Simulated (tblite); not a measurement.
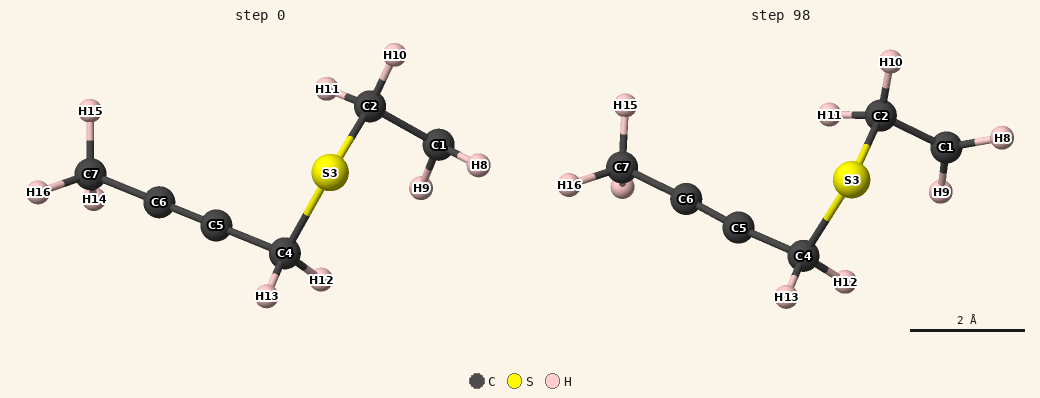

The structure of C$_{6}$H$_{9}$S (multiplicity 2) before (left) and after (right) a relaxation, at one scale.

The picture is a ball-and-stick view, seen at a tilt.

The calculation used GFN2-xTB geometry optimisation, gas phase (tblite). 

What changed between the two?

Answer. Over 98 geometry steps the energy falls by 0.833 eV. H8 moves most after the best rigid fit: 0.64 Å. Largest moves by element: H 0.64 Å, S 0.24 Å, C 0.24 Å. Among the contacts that change: C2–S3 1.810 → 1.934 Å, C1–C2 1.540 → 1.426 Å, C1–H8 1.121 → 1.074 Å, C4–H13 1.138 → 1.091 Å. Bond angles that change, for instance: C2–S3–C4 112.4° → 99.0°, C2–C1–H8 108.5° → 120.4°, S3–C2–H10 112.6° → 101.3°. Cost: 0.6 s on 1 thread of Arm Neoverse V1, on a shared host.
